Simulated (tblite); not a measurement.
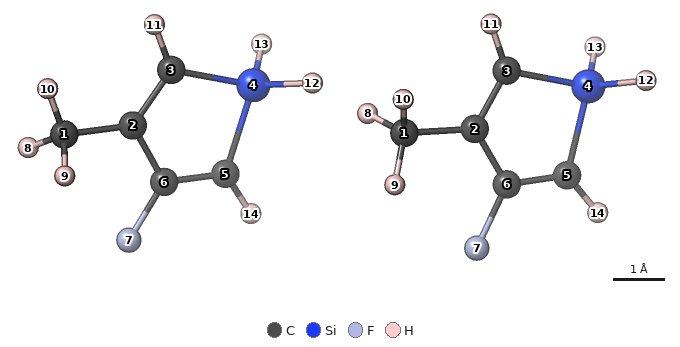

Two geometries of C5H7FSi, drawn at one scale. One is the start of a relaxation, the other its converged end. The picture is a ball-and-stick view, seen at a tilt.

All numbers below come from GFN2-xTB geometry optimisation, gas phase in tblite 0.8.0. 

Which one is relaxed?

Answer. The left one is the relaxed one. Over 83 geometry steps the energy falls by 0.411 eV. The atom that moves furthest after the best rigid fit is H8 (0.68 Å). By element the largest moves are H 0.68 Å, F 0.23 Å, C 0.11 Å, Si 0.11 Å. Near-neighbour distances that change, for instance: C2–C6 1.404 → 1.465 Å, C1–C2 1.539 → 1.491 Å, C6–F7 1.399 → 1.352 Å, Si4–C5 1.835 → 1.882 Å. Bond angles that change, for instance: C1–C2–C3 118.2° → 127.3°, C2–C3–H11 129.6° → 121.5°, H8–C1–H9 114.9° → 107.3°. Among other motions, torsion angles change about C1–C2 by about 35°.

Run time: the GFN2-xTB geometry optimisation behind this (14 atoms in its input) took 0.8 s of wall time on one thread of Arm Neoverse N1, with a peak memory of 0.18 GiB. The host was shared with other jobs, which can slow a run.
